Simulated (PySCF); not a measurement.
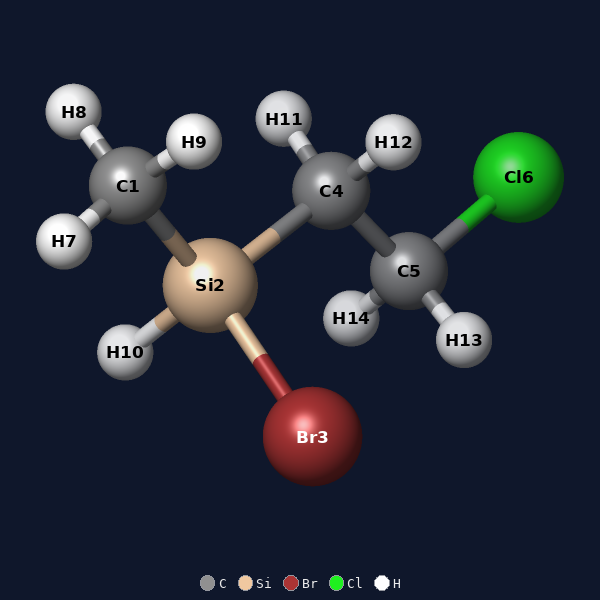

The computed structure is the end point of a GFN2-xTB optimisation. No frequency run is at hand to confirm it as a minimum. Method: B3LYP/pcJ-1 (pcSseg-1 on Br) indirect spin-spin coupling, non-relativistic, gas phase (PySCF 2.14.0). Isotopes: 13C, 1H, 29Si.

Give the spin–spin coupling constants of these pairs, with the number of bonds between them: C1/Si2, Si2/H10, Si2/C5, Si2/H12, Si2/H9, Si2/H7, Si2/H14, Si2/H13.

| pair | bonds apart | J (Hz) |
| --- | --- | --- |
| C1, Si2 | 1 | −54.0 |
| Si2, H10 | 1 | −244.7 |
| Si2, C5 | 2 | −2.1 |
| Si2, H12 | 2 | 7.0 |
| Si2, H9 | 2 | 7.3 |
| Si2, H7 | 2 | 7.3 |
| Si2, H14 | 3 | −2.7 |
| Si2, H13 | 3 | −2.3 |

The geometry is semi-empirical. Around Br, Si such bond lengths and angles can be off by a tenth of an ångström or more and by several degrees, and values that hang on the shape move with them.

Time and hardware: the PySCF run behind this (14 atoms in its input) took 90 s of wall time on one thread of Arm Neoverse V2, with a peak memory of 1.1 GiB. The host was shared, so the time is rough.
